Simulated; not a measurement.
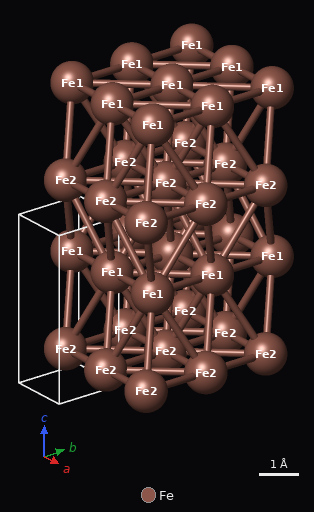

Starting structure of solid Fe (built on the hcp type). A ball-and-stick model of the cell of the calculation, repeated 3 × 3 × 2 with one cell outlined, seen slightly off an axis.

Case: volume 13.106 Å^3/atom.

Theory: DFT HSE06, scalar-relativistic, plane waves, PAW.

Input file:
```yaml
crystal:
  lattice:
    - [2.6009404295, 0.0, 0.0]
    - [-1.3004702147, 2.2524804856, 0.0]
    - [0.0, 0.0, 4.474012567]
  atoms:
    - { symbol: Fe, position: [0.3333333333, 0.6666666667, 0.75], spin: 3.45 }
    - { symbol: Fe, position: [0.6666666667, 0.3333333333, 0.25], spin: 3.45 }
basis:
  ecutwfc: 420
  ecutrho_ratio: 4
kpoints:
  mp_grid: { grid: [10, 10, 6] }
hamiltonian:
  xc: hse06
scf:
  occupations: { method: gaussian, width: 0.05 }
output:
  forces: true
  stress: true
  eigenvalues: true
  populations: true
magnetization:
  spin_polarized: true
relax:
  f_tol: 0.04
  max_steps: 40
  cell: { stress_tol: 0.4, fix: [volume] }
```

Where does the relaxation end?

No atom moves by more than 0.005 Å relative to the cell. The drawn cell changes at constant volume: a = b 2.601 → 2.613 Å (+0.5 %), c 4.474 → 4.432 Å (−0.9 %). Near-neighbour distances that change, for instance: Fe1–Fe2 2.694 → 2.681 Å, Fe1–Fe1 2.601 → 2.613 Å. The space group stays P6_3/mmc (No. 194). After 2 accepted moves (4 points after the start) the energy has fallen by 3.3 meV per cell of the calculation. All forces vanish by symmetry, so only the cell relaxes. Pressure: −0.14 GPa at the start and 0.36 GPa at the end. The line search rejected the trial step at point 2 of the run. The SCF was repeated once at an unchanged geometry on a basis and grid sized afresh for the cell, which shifted the energy by less than 0.05 meV per cell of the calculation at most.

The structure at the end:

```xyz
2
Lattice="2.6132 0.0000 0.0000 -1.3066 2.2631 0.0000 0.0000 0.0000 4.4321" Properties=species:S:1:pos:R:3 pbc="T T T"
Fe    0.0000    1.5087    3.3241
Fe    1.3066    0.7544    1.1080
```

After the run, drawn alike:

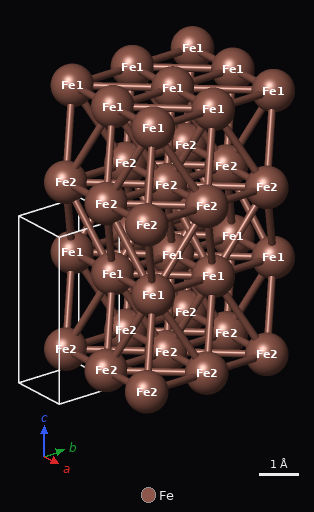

The HSE06 fixed-volume relaxation behind this (2 atoms in its input) took 3.6 min on 4 threads (processor not recorded). The program was a development build.
